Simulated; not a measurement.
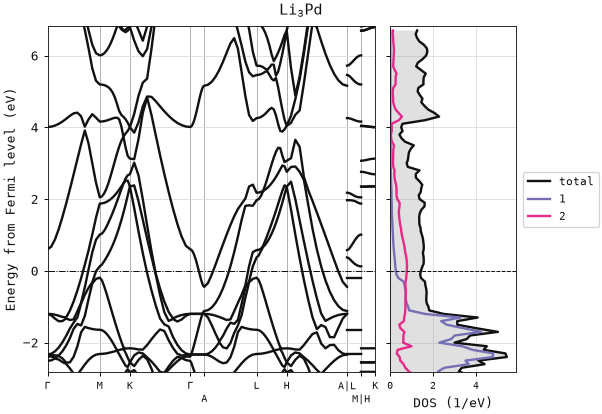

Band structure and density of states. Energies are counted from the Fermi level. The partial curves are projected on Löwdin-orthogonalised atomic shells; they sum to less than the total at higher energies, where shells without a projector contribute.

Structure: Li3Pd, space group P-3m1 (No. 164), 4 atoms in the cell.

Method: DFT PBE, scalar-relativistic, plane waves, PAW, no spin polarisation, 18×18×6 k mesh, Gaussian smearing of 0.1 eV.

**Assign each number in the legend. The candidates: Li 2s, Pd 4d.**

1 is Pd 4d; 2 is Li 2s.

**Is there a gap at the Fermi level?**

A metal: 4 bands cross the Fermi level along this path.

The structure is an invented one, so it need not be a known or stable phase.

The PBE single point behind this (4 atoms in its input) took 3 min (wall time) on one thread of Intel Xeon Platinum 8259CL (Skylake/Cascade Lake), with a peak memory of 0.75 GiB. The host was shared, and the program was a development build.
